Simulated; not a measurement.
# Match the bands to the compounds

BiCl₃ and BiBr₃ in single layers of one structure, both calculated with the PBE functional. They differ in one element alone, Cl and Br, which stand in one column of the periodic table. Each panel has its zero at its own valence-band top.

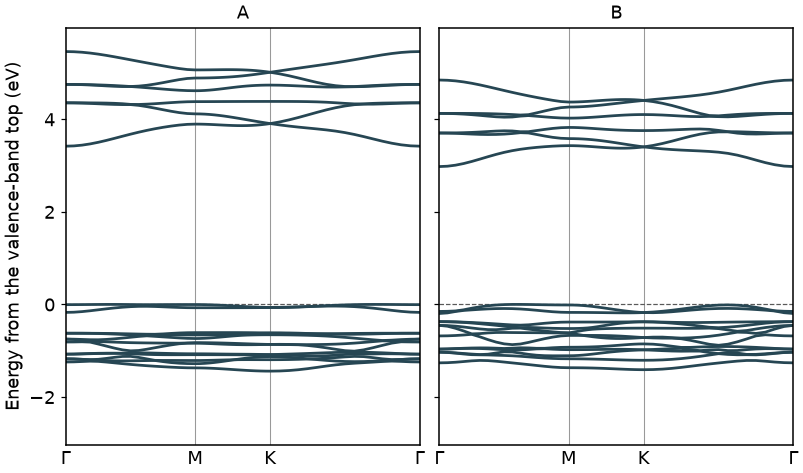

**Which panel shows which compound? The gap falls down the column in these runs.**

A is BiCl₃ and B is BiBr₃.

| compound | a (Å) | gap on the path (eV) | kind | valence top | conduction bottom |
| --- | --- | --- | --- | --- | --- |
| BiCl₃ | 6.98 | 3.42 | nearly direct | between Γ and M (about 38 % of the way from Γ) | Γ |
| BiBr₃ | 7.16 | 2.98 | indirect | between M and Γ (about 37 % of the way from M) | Γ |

BiCl₃ is nearly direct and BiBr₃ is indirect. Spin–orbit coupling is left out, which matters most for the heaviest of them.

Run times and hardware (SCF, bands and DOS, PBE-D3(BJ), 8 atoms, k-mesh 12×12×1, cutoff 420 eV), on shared hosts:

| formula | hardware | wall time |
| --- | --- | --- |
| BiCl3 | 2 threads of Intel Xeon 6975P-C (Granite Rapids) | 36 s |
| BiBr3 | 4 threads of Intel Xeon at 2.50GHz (Skylake/Cascade Lake) | 83 s |
